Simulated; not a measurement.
**What TiSi (model cell, started as CsCl type) distorts into**

Wanted: the energy along a soft mode of TiSi (model cell, started as CsCl type) and the structure at the end.

Calculated with an electronic-structure code; DFT PBEsol, scalar-relativistic, plane waves, PAW.

The structure was built from a prototype and need not be the compound's stable phase.

## (1) The structure

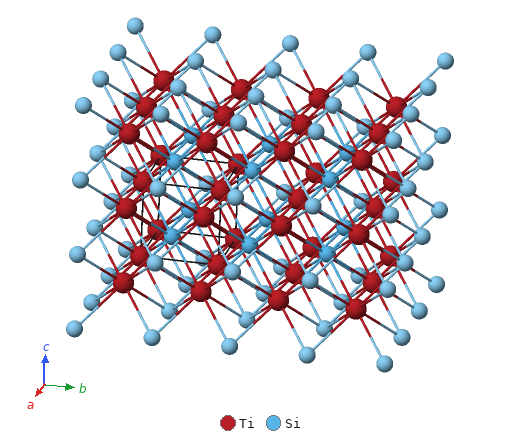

The cell as given, slightly off an axis (titanium red, silicon blue). 2×3×2 cells are drawn. Some periodic images of atoms are drawn too.

Structure file:

```cif
data_structure
_symmetry_space_group_name_H-M 'P 1'
_symmetry_Int_Tables_number 1
_cell_length_a 3.0785
_cell_length_b 3.0785
_cell_length_c 3.0785
_cell_angle_alpha 90.000
_cell_angle_beta 90.000
_cell_angle_gamma 90.000
_cell_volume 29.18
loop_
_atom_site_label
_atom_site_type_symbol
_atom_site_fract_x
_atom_site_fract_y
_atom_site_fract_z
_atom_site_occupancy
Ti1 Ti 0.00000 0.00000 0.00000 1
Si2 Si 0.50000 0.50000 0.50000 1
```

## (2) The dispersion

The cell comes from relaxations at this level that are not shown. Stability and thermal properties need the whole zone. Linear response on a 4×4×4 q mesh gives force constants as far as a supercell of that size would.

input.yaml

```yaml
crystal:
  lattice:
    - [3.0785452698, 0.0, 0.0]
    - [0.0, 3.0785452698, 0.0]
    - [0.0, 0.0, 3.0785452698]
  atoms:
    - { symbol: Ti, position: [0.0, 0.0, 0.0] }
    - { symbol: Si, position: [0.5, 0.5, 0.5] }
kpoints:
  mp_grid: { grid: [12, 12, 12] }
hamiltonian:
  xc: pbesol
scf:
  occupations: { method: methfessel_paxton, width: 0.15 }
output:
  eigenvalues: true
phonons:
  method: dfpt
  qmesh: [4, 4, 4]
  temperatures: { t_max: 1000, t_step: 50 }
  qpath:
    path:
      - [[0.0, 0.0, 0.0], [0.0, 0.5, 0.0], [0.5, 0.5, 0.0], [0.0, 0.0, 0.0], [0.5, 0.5, 0.5], [0.0, 0.5, 0.0]]
      - [[0.5, 0.5, 0.5], [0.5, 0.5, 0.0]]
    npoints: 10
```

Command:

```sh
$ dft run input.yaml --threads 4 --pin off --max-ram 7168MiB --backend cpu --events-out ev --progress --plain --runs-dir out
```

Numbers of over 12 decimals in the logs are rounded to 6 here.

What it wrote:

```text
Engine: dft, aarch64-unknown-linux-gnu
Pseudopotentials: kind: paw
Pseudopotential: Ti, paw, valence charge 12, recommended cutoff 420 eV (normal), Ti.paw
Pseudopotential: Si, paw, valence charge 4, recommended cutoff 420 eV (normal), Si.paw
Functional definition: PBEsol
  exchange = pbesol_x
  correlation = pbesol_c
Crystal: 2 atoms, lattice volume = 29.177 Å³
Basis set: ecut = 420 eV, 587 PW (Γ), exchange–correlation on 48×48×48 points (8 copies of the dense FFT grid, shifted against one another)
Bands: 12, of which v1, the nominal top of the filled ones, is band 8 counted from 1 (7 counted from 0)
Symmetry: 48 space group operations
k-points: 84 of 1728
Non-local potential: Ti, projectors of the file, l = 0: 3, l = 1: 2, l = 2: 3, l = 3: 1
Non-local potential: Si, projectors of the file, l = 0: 2, l = 1: 2, l = 2: 2
PAW form: soft (Blöchl's): semilocal exchange-correlation on the pseudo side does not see the compensation charge
PAW frozen core: Ti, regenerated for the run's functional, and the local potential with it (the file was generated under x = pbe(κ = 0.804, μ = 0.219515), c = pbe(β = 0.066725))
PAW frozen core: Si, regenerated for the run's functional, and the local potential with it (the file was generated under x = pbe(κ = 0.804, μ = 0.219515), c = pbe(β = 0.066725))
PAW one-centre angular grid: Ti, 590 points (default); XC on 64 Gauss nodes
PAW one-centre angular grid: Si, 110 points (default); XC on 64 Gauss nodes
Initial density: superposition of atomic densities (neutral atoms: chi_scale 0, normalization atom), corrected by the library's trained network
Initial wavefunctions: pseudopotential atomic-orbital guess
Functional: x = pbesol(κ = 0.804, μ = 0.123457), c = pbesol(β = 0.046)
SCF iter   1: F=—  HF=-3096.096648 eV  |F-HF|=—  |Δ(HF+E_count)|=         —  Δρ=5.16e-3  dr2=1.29e-2  ethr=1.77e-3  ⟨swp⟩=5.0  Hψ=5329  notcnv=0
preconditioner: auto → none  [metal: Δε(μ)=0.028 eV  Ē_g=6.026 eV  σ=0.150 eV  W_gap=0.16  n_scr=6 (ndim 8)  ℏωp=19.4 eV  f_vac=0.000  D(μ)=3.27/eV (n_scr^D=32)  sad-step TF]
SCF iter   2: F=—  HF=-3096.095235 eV  |F-HF|=—  |Δ(HF+E_count)|=   1.41e-3  S|Δr|=    0.00e0  Δρ=3.84e-3  dr2=8.04e-3  ethr=8.09e-5  ⟨swp⟩=1.0  Hψ=1680  notcnv=0
SCF iter   3: F=—  HF=-3096.093582 eV  |F-HF|=—  |Δ(HF+E_count)|=   1.65e-3  S|Δr|=    0.00e0  Δρ=7.31e-4  dr2=9.36e-5  ethr=5.03e-5  ⟨swp⟩=2.1  Hψ=1221  notcnv=0
SCF iter   4: F=—  HF=-3096.093572 eV  |F-HF|=—  |Δ(HF+E_count)|=   1.04e-5  S|Δr|=    0.00e0  Δρ=1.40e-4  dr2=1.37e-6  ethr=5.85e-7  ⟨swp⟩=2.6  Hψ=1625  notcnv=0
SCF iter   5: F=—  HF=-3096.093572 eV  |F-HF|=—  |Δ(HF+E_count)|=   1.35e-7  S|Δr|=    0.00e0  Δρ=1.13e-5  dr2=4.34e-8  ethr=8.54e-9  ⟨swp⟩=2.4  Hψ=1352  notcnv=0
SCF iter   6: F=—  HF=-3096.093572 eV  |F-HF|=—  |Δ(HF+E_count)|=   6.91e-9  S|Δr|=    0.00e0  Δρ=1.30e-6  dr2=4.16e-10  ethr=2.71e-10  ⟨swp⟩=2.3  Hψ=1329  notcnv=0
SCF iter   7: F=-3096.093572 eV  HF=-3096.093572 eV  |F-HF|=9.09e-13  |Δ(HF+E_count)|=  5.32e-11  S|Δr|=    0.00e0  Δρ=5.66e-8  dr2=6.68e-13  ethr=1.00e-12  ⟨swp⟩=3.9  Hψ=4266  notcnv=0
SCF 1 converged in 7 iterations: F = -3096.093572 eV  dr2 = 6.68e-13
  greatest PAW one-centre occupation: 0.999 electrons in one spin orbital (limit 2), on the Ti atom at site 0 (counted from 0), in its partial waves of l = 0
Initial density: read from a saved state, or passed on in memory by an earlier SCF of this step, an earlier step, the calling program or the single point that the run made first
iter 1 solved again at ethr=6.88e-9 eV; its pass at ethr=3.10e-3 eV (dr2=1.10e-6 eV) is discarded
SCF iter   1: F=—  HF=-3096.093572 eV  |F-HF|=—  |Δ(HF+E_count)|=         —  Δρ=6.35e-8  dr2=3.84e-13  ethr=6.88e-9  ⟨swp⟩=3.0  Hψ=8410  notcnv=0
eigensolver tolerance schedule: the retry pair's looser diagonalisation over-reported the residual by 2867937.90 of it (diagonalisation noise at an unbounded share of the residual, at the tolerance the schedule requests for it); recorded, not acted on — ethr = c·dr2/N_el stays at c = 1.0e-1
preconditioner: auto → none  [metal: Δε(μ)=0.025 eV  Ē_g=6.052 eV  σ=0.150 eV  W_gap=0.14  n_scr=6 (ndim 8)  ℏωp=19.4 eV  f_vac=0.000  D(μ)=3.28/eV (n_scr^D=32)]
SCF iter   2: F=-3096.093572 eV  HF=-3096.093572 eV  |F-HF|=1.36e-12  |Δ(HF+E_count)|=  9.81e-10  S|Δr|=    0.00e0  Δρ=5.56e-8  dr2=1.16e-12  ethr=1.00e-12  ⟨swp⟩=4.2  Hψ=3676  notcnv=0
SCF 2 converged in 2 iterations: F = -3096.093572 eV  dr2 = 1.16e-12
phonons: the bands overlap, so this run is a metal and interpolates without the dipole-dipole term. If the crystal is really an insulator or semiconductor, its LO-TO splitting is missing
NSCF: frozen V_eff on 84 k-points
NSCF: frozen V_eff on 196 k-points
DFPT response loops at q = (0, 0, 0) (fractional): preconditioner auto → Kerker (q_TF=auto, 2.468 Å⁻¹) (partly filled bands, converged f_vac=0.000); β = 1.00, the filter's whole step (`scf.mixing.beta` (0.50) is not read by the response loops under this deck's `scf.mixing.preconditioner`; to damp them name `kerker` or `kerker_dos`, under which they read `scf.mixing.beta`, and type it under 1.00, their step now; both keys bind the ground state too); Broyden in place of MSR1
NSCF: frozen V_eff on 1176 k-points
DFPT response loops at q = (0, 0, 0.25) (fractional): mixed as the last ones told, above
NSCF: frozen V_eff on 686 k-points
DFPT response loops at q = (0, 0, -0.5) (fractional): mixed as the last ones told, above
NSCF: frozen V_eff on 2016 k-points
DFPT response loops at q = (0, 0.25, 0.25) (fractional): mixed as the last ones told, above
NSCF: frozen V_eff on 1176 k-points
DFPT response loops at q = (0, 0.25, -0.5) (fractional): mixed as the last ones told, above
NSCF: frozen V_eff on 686 k-points
DFPT response loops at q = (0, -0.5, -0.5) (fractional): mixed as the last ones told, above
NSCF: frozen V_eff on 1872 k-points
DFPT response loops at q = (0.25, 0.25, 0.25) (fractional): mixed as the last ones told, above
NSCF: frozen V_eff on 2016 k-points
DFPT response loops at q = (0.25, 0.25, -0.5) (fractional): mixed as the last ones told, above
NSCF: frozen V_eff on 1176 k-points
DFPT response loops at q = (0.25, -0.5, -0.5) (fractional): mixed as the last ones told, above
NSCF: frozen V_eff on 392 k-points
DFPT response loops at q = (-0.5, -0.5, -0.5) (fractional): mixed as the last ones told, above
SCF converged after 7 iterations
Stability not checked: this state was not tested for a lower state beside it, because cold or Methfessel-Paxton smearing, or corrected tetrahedra, fill the levels in a way that the test cannot read (fill_not_monotonic; see scf.lower_state_search)
Free energy (F): -3096.093572 eV
Harris-Foulkes:  -3096.093572 eV  (|F-HF|=9.09e-13)
Internal energy: -3096.093027 eV  (E = F + TS)
E sigma→0 (E₀):  -3096.093436 eV
Entropy (-TS):   -0.000545 eV (-0.273 meV/atom)
Fermi energy:    13.264895 eV
Step filling:    the computed levels leave a gap of 0.0152 eV = 0.1 smearing widths at the electron count; against every level under it full and every level over it empty, smearing changes F+E_penalty+E_count by +0.143 meV and its σ→0 estimate by +0.279 meV
--- Per-component energies (eV) ---
  E_band       = -127.331636
  E_kinetic    = 316.728291
  E_local      = -928.353150  (includes V_loc(G=0)·N_el)
  E_nonlocal   = 35.761761
  E_hartree    = 396.685520
  E_xc         = -153.543836
  E_vxc        = -171.172234  (∫ρ·V_xc dr)
  E_paw        = -1521.796854  (= ΣΔE_a)
  E_vpaw       = -173.667486  (= ΣTr[D̂ρ^β])
  E_aug_tail   = 0.000117  (compensation charges beyond the density's cutoff)
  E_ewald      = -1241.745820
  E_core_change = 0.170945  (= ΣΔE_core)
  E_smearing   = -0.000545  (= −TS)
  E_closure    = 0.000000  (closes the sum)
  Σ components = -3096.093572   (vs F -3096.093572, Δ=0.00e0)
--- Band table (eV; the first three rows and the last of 84) ---
  k-point 0: bands = [... 4 lower, 1.8219, 11.6352, 11.6352, 15.3784, 15.3784, 15.3784, 15.8607, 15.8607]
  k-point 1: bands = [... 4 lower, 1.9355, 11.4739, 11.6951, 14.8276, 14.8276, 15.3964, 15.6207, 16.4861]
  k-point 2: bands = [... 4 lower, 2.2703, 10.8903, 11.8669, 14.1820, 14.1820, 15.3517, 15.4461, 17.3627]
  k-point 83: bands = [... 4 lower, 8.8864, 8.8864, 8.8864, 9.8629, 16.2695, 16.2695, 16.2695, 16.6097]
--- Phonons (Γ-DFPT): 2 representative perturbations + reference (Σ response iterations 6) ---
  ASR residual: 8.262e-6 → 0.000e0 eV/Å²; symmetrization residual: 1.590e-6 eV/Å²
  ASR residual per site (eV/Å²): 8.26e-6 3.03e-6
  Γ frequencies (cm⁻¹): 0.00 0.00 0.00 275.55 275.55 275.55
--- Phonons (arbitrary-q DFPT): 10 irreducible q on the 4×4×4 mesh ---
  q = [0.0000, 0.0000, 0.0000] (star 1, of the zone-centre solve; hermiticity 6.44e-7, symmetrization 4.24e-12): -0.00 -0.00 0.00 275.55 275.55 275.55
  q = [0.0000, 0.0000, 0.2500] (star 6, 4 solved perturbations in 1848 linear systems a pass and spin channel, the states on 588 of 1728 k-point pairs; hermiticity 9.69e-7, symmetrization 3.17e-12): -119.40 -119.40 -107.96 261.22 261.22 279.04
  q = [0.0000, 0.0000, -0.5000] (star 3, 4 solved perturbations in 1078 linear systems a pass and spin channel, the states on 343 of 1728 k-point pairs; hermiticity 2.64e-14, symmetrization 1.57e-12): -114.28 -114.28 166.98 181.79 188.51 188.51
  q = [0.0000, 0.2500, 0.2500] (star 12, 4 solved perturbations in 3108 linear systems a pass and spin channel, the states on 1008 of 1728 k-point pairs; hermiticity 6.93e-7, symmetrization 7.64e-14): -193.58 -56.26 148.64 182.59 253.70 301.22
  q = [0.0000, 0.2500, -0.5000] (star 12, 6 solved perturbations on 588 of 1728 k-point pairs; hermiticity 2.73e-7, symmetrization 9.99e-15): -140.37 -94.76 107.84 203.60 266.76 271.35
  q = [0.0000, -0.5000, -0.5000] (star 3, 4 solved perturbations in 1078 linear systems a pass and spin channel, the states on 343 of 1728 k-point pairs; hermiticity 2.70e-8, symmetrization 4.10e-13): -191.42 -191.42 130.60 175.98 304.80 304.80
  q = [0.2500, 0.2500, 0.2500] (star 8, 2 solved perturbations on 936 of 1728 k-point pairs; hermiticity 4.59e-7, symmetrization 1.08e-12): -146.03 -146.03 83.82 242.20 264.84 264.84
  q = [0.2500, 0.2500, -0.5000] (star 12, 4 solved perturbations in 3108 linear systems a pass and spin channel, the states on 1008 of 1728 k-point pairs; hermiticity 3.17e-7, symmetrization 3.01e-13): -127.21 -111.69 128.73 175.92 265.79 274.12
  q = [0.2500, -0.5000, -0.5000] (star 6, 4 solved perturbations in 1848 linear systems a pass and spin channel, the states on 588 of 1728 k-point pairs; hermiticity 2.33e-9, symmetrization 2.51e-13): -110.17 -110.17 158.00 173.70 256.47 256.47
  q = [-0.5000, -0.5000, -0.5000] (star 1, 2 solved perturbations on 196 of 1728 k-point pairs; hermiticity 1.55e-14, symmetrization 2.55e-12): 80.87 80.87 80.87 164.57 164.57 164.57
  sum rule: each row above includes the acoustic sum rule's correction from the zone centre's row sums; it moved no ω² by more than (0.22 cm⁻¹)²
  mesh force constants: q→R imaginary residual 8.76e-18; ASR residual 8.262e-6 → 0.000e0 eV/Å²; symmetrization residual 1.998e-15 eV/Å²
  interpolated dispersion: 62 rows × 6 modes
  density of states and harmonic sums: on the 20×20×20 q-mesh, interpolated from the force constants of a 4×4×4 supercell (no non-analytic term)
  largest difference from the sums on the solved wave vectors: F 4.00e-2 eV, S 5.10e-5 and C_V 1.37e-5 eV/K
  zero-point energy: 0.052374 eV/cell   skipped modes (ω ≤ 0): 559, of them read as no rigid motion or as one in doubt: 556 (1.950e0 modes/cell left out, lowest -193.58 cm⁻¹)   left out of the sums: 3.25e-1 of the cell's modes: C_V's classical limit lies that fraction below 3 k_B per atom; for a crystal, a wire or a layer, F and S can be off by more, and a phonons.interpolated_qmesh denser along its periods is the remedy for the sampling
```

Wall time 2 min (4 threads of Arm Neoverse V2, shared host); peak memory 1.2 GiB.

In the SCF lines HF is the Harris–Foulkes energy and dr2 the Hartree energy of the density residual, in eV; the loop may stop once dr2 is under the threshold and the program's other checks hold. Hψ counts applications of the Hamiltonian.

Numbers from this step:

```yaml
volume_per_atom: 14.59 Å³
gap_on_the_k_mesh: 0 eV
sum_rule_residual_before_enforcement: 8.26e-6 eV/Å²
lowest_frequency_on_the_path: -193.6 cm⁻¹
point_group: m-3m
highest_frequency_on_the_path_or_at_a_solved_wavevector: 304.8 cm⁻¹
highest_optical_mode_at_the_zone_centre_no_lo_to_term: 275.6 cm⁻¹
lowest_optical_zone_centre_mode: 275.6 cm⁻¹
lowest_mode_on_the_q_mesh_acoustic_modes_at_gamma_apart: -193.6 cm⁻¹
```

Frequencies (cm⁻¹) solved at each irreducible wavevector; negative means imaginary. Frequencies by wavevector, by row:

| q in reciprocal lattice units | star | mode 1 | mode 2 | mode 3 | mode 4 | mode 5 | mode 6 |
| --- | --- | --- | --- | --- | --- | --- | --- |
| 0 0 0 | 1 | 0 | 0 | 0 | 275.6 | 275.6 | 275.6 |
| 0 0 0.25 | 6 | -119.4 | -119.4 | -108 | 261.2 | 261.2 | 279 |
| 0 0 -0.5 | 3 | -114.3 | -114.3 | 167 | 181.8 | 188.5 | 188.5 |
| 0 0.25 0.25 | 12 | -193.6 | -56.3 | 148.6 | 182.6 | 253.7 | 301.2 |
| 0 0.25 -0.5 | 12 | -140.4 | -94.8 | 107.8 | 203.6 | 266.8 | 271.4 |
| 0 -0.5 -0.5 | 3 | -191.4 | -191.4 | 130.6 | 176 | 304.8 | 304.8 |
| 0.25 0.25 0.25 | 8 | -146 | -146 | 83.8 | 242.2 | 264.8 | 264.8 |
| 0.25 0.25 -0.5 | 12 | -127.2 | -111.7 | 128.7 | 175.9 | 265.8 | 274.1 |
| 0.25 -0.5 -0.5 | 6 | -110.2 | -110.2 | 158 | 173.7 | 256.5 | 256.5 |
| -0.5 -0.5 -0.5 | 1 | 80.9 | 80.9 | 80.9 | 164.6 | 164.6 | 164.6 |

Interpolated from a 4×4×4 q mesh. The phonon branches at the labelled points (cm⁻¹):

| point | branch 1 | branch 2 | branch 3 | branch 4 | branch 5 | branch 6 |
| --- | --- | --- | --- | --- | --- | --- |
| Γ | 0 | 0 | 0 | 276 | 276 | 276 |
| X | -114 | -114 | 167 | 182 | 188 | 188 |
| M | -191 | -191 | 131 | 176 | 305 | 305 |
| Γ | 0 | 0 | 0 | 276 | 276 | 276 |
| R | 81 | 81 | 81 | 165 | 165 | 165 |
| X | -114 | -114 | 167 | 182 | 188 | 188 |
| jump to R | 81 | 81 | 81 | 165 | 165 | 165 |
| M | -191 | -191 | 131 | 176 | 305 | 305 |

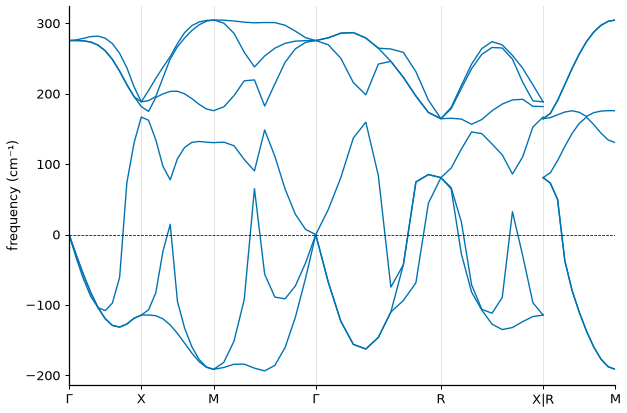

Phonon branches along the path.

Symmetry leaves 10 wavevectors to solve. The lowest mode among them, the acoustic zeros apart, lies at q = (0, 0.25, 0.25) and is imaginary, 193.6i cm⁻¹, so the energy falls along it.

## (3) The mode frozen in, largest atomic shift 0 Å

The mode followed lies at q = (0, -0.5, -0.5) with frequency 191.4i cm⁻¹ and is 2-fold degenerate, one of the unstable modes though not the softest. At small amplitude the distorted cell has space group no. 10 by a symmetry search on the positions. The undistorted cell that holds it gives the zero of energy on the same k mesh.

System of this step: TiSi (model cell, started as CsCl type). It takes space group Pm-3m (No. 221, cubic). The conventional cell has a = 3.079 Å, b = 3.079 Å, c = 3.079 Å, α = 90.00°, β = 90.00°, γ = 90.00°. Ti has 8 Si at 2.67 Å nearest. Nearest to Si lie 8 Ti at 2.67 Å. Farther neighbours are not listed.

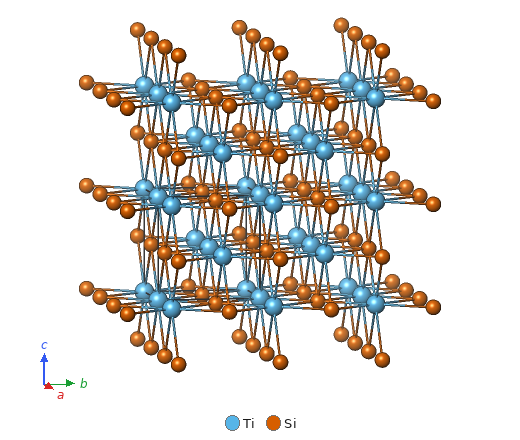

The cell of this step (titanium blue, silicon orange). 2×2×2 cells are drawn. Some periodic images of atoms are drawn too.

input.yaml

```yaml
crystal:
  lattice:
    - [-3.0785452698, 0.0, 0.0]
    - [0.0, -3.0785452698, -3.0785452698]
    - [0.0, -3.0785452698, 3.0785452698]
  atoms:
    - { symbol: Ti, position: [0.0, 0.0, 0.0] }
    - { symbol: Ti, position: [0.0, 0.5, 0.5] }
    - { symbol: Si, position: [0.5, 0.0, 0.5] }
    - { symbol: Si, position: [0.5, 0.5, 0.0] }
kpoints:
  mp_grid: { grid: [12, 8, 8] }
hamiltonian:
  xc: pbesol
scf:
  occupations: { method: methfessel_paxton, width: 0.15 }
output:
  forces: true
  stress: true
  eigenvalues: true
```

What it wrote:

```text
[...]
Crystal: 4 atoms, lattice volume = 58.353 Å³
Basis set: ecut = 420 eV, 1139 PW (Γ), exchange–correlation on 48×60×60 points (8 copies of the dense FFT grid, shifted against one another)
Bands: 20, of which v1, the nominal top of the filled ones, is band 16 counted from 1 (15 counted from 0)
Symmetry: 32 space group operations
[...]
k-points: 105 of 768
[...]
--- Band table (eV; the first three rows and the last of 105) ---
  k-point 0: bands = [... 12 lower, 11.6353, 11.6366, 11.6951, 14.0467, 14.0467, 15.3793, 15.3802, 15.3802]
  k-point 1: bands = [... 12 lower, 11.5313, 11.6381, 12.1017, 13.9762, 14.0935, 14.6839, 14.8372, 15.3252]
  k-point 2: bands = [... 12 lower, 11.2608, 11.5351, 12.7300, 13.8088, 13.8283, 14.2284, 14.2867, 15.1707]
  k-point 104: bands = [... 12 lower, 9.8042, 9.8042, 11.6922, 11.6922, 14.0458, 14.0458, 14.0471, 14.0471]
[key lines of the parts left out:]
SCF converged after 6 iterations
Free energy (F): -6192.189059 eV
Fermi energy:    13.266869 eV
P = ⅓ Tr σ = -0.0234 GPa (-0.234 kbar)
```

Wall time 1.4 s (4 threads); peak memory 0.4 GiB.

Numbers from this step:

```yaml
pressure: -0.02338 GPa
energy_from_the_undistorted_cell: 0 meV/atom
```

The run ends at a pressure of -0.02 GPa.

## (4) The mode frozen in, largest atomic shift 0.32 Å

The atoms are moved along the unstable eigenvector, the largest shift by 0.32 Å, with the cell fixed.

input.yaml, the sections that differ from step 3:

```yaml
crystal:
  lattice:
    - [-3.0785452698, 0.0, 0.0]
    - [0.0, -3.0785452698, -3.0785452698]
    - [0.0, -3.0785452698, 3.0785452698]
  atoms:
    - { symbol: Ti, position: [0.0, -0.0525764656, -0.0140719504] }
    - { symbol: Ti, position: [0.0, 0.5525764656, 0.5140719504] }
    - { symbol: Si, position: [0.5, 0.0710012465, 0.4809967062] }
    - { symbol: Si, position: [0.5, 0.4289987535, 0.0190032938] }
# kpoints, hamiltonian, scf, output: as in step 3
```

What it wrote:

```text
[...]
Crystal: 4 atoms, lattice volume = 58.353 Å³
Basis set: ecut = 420 eV, 1139 PW (Γ), exchange–correlation on 48×60×60 points (8 copies of the dense FFT grid, shifted against one another)
Bands: 20, of which v1, the nominal top of the filled ones, is band 16 counted from 1 (15 counted from 0)
Symmetry: 4 space group operations
[...]
k-points: 238 of 768
[...]
--- Band table (eV; the first three rows and the last of 238) ---
  k-point 0: bands = [... 12 lower, 11.3895, 11.6399, 12.2398, 13.8124, 14.1531, 14.6586, 15.1901, 15.6054]
  k-point 1: bands = [... 12 lower, 11.6000, 11.7378, 12.2447, 13.8244, 14.1282, 14.2789, 15.0409, 15.1746]
  k-point 2: bands = [... 12 lower, 11.5166, 11.7754, 12.6405, 13.5926, 13.7971, 14.1770, 14.4807, 15.0813]
  k-point 237: bands = [... 12 lower, 9.7894, 9.8312, 12.1205, 12.2957, 13.9506, 14.2863, 14.3236, 14.6008]
[key lines of the parts left out:]
SCF converged after 6 iterations
Free energy (F): -6192.479854 eV
Fermi energy:    13.337119 eV
P = ⅓ Tr σ = -1.8407 GPa (-18.407 kbar)
```

The job ended after 3.1 s (4 threads; peak memory 0.52 GiB; 12 s of CPU time).

This step gave:

```yaml
pressure: -1.841 GPa
energy_from_the_undistorted_cell: -72.89 meV/atom
```

The energy, extrapolated to zero smearing, is -72.89 meV/atom against the undistorted cell.

The run ends at a pressure of -1.84 GPa, with forces up to 0.24 eV/Å.

[end of part 1 of 3]

[Logs are printed without paths, hosts, clocks, repeated set-up lines and the standing remarks that a program may print on its own settings, such as how far it seeks lower states.]

[Hosts, paths, dates, database ids (printed as entryN), source tags and the programs' standing remarks are cut or masked in the printed files.]
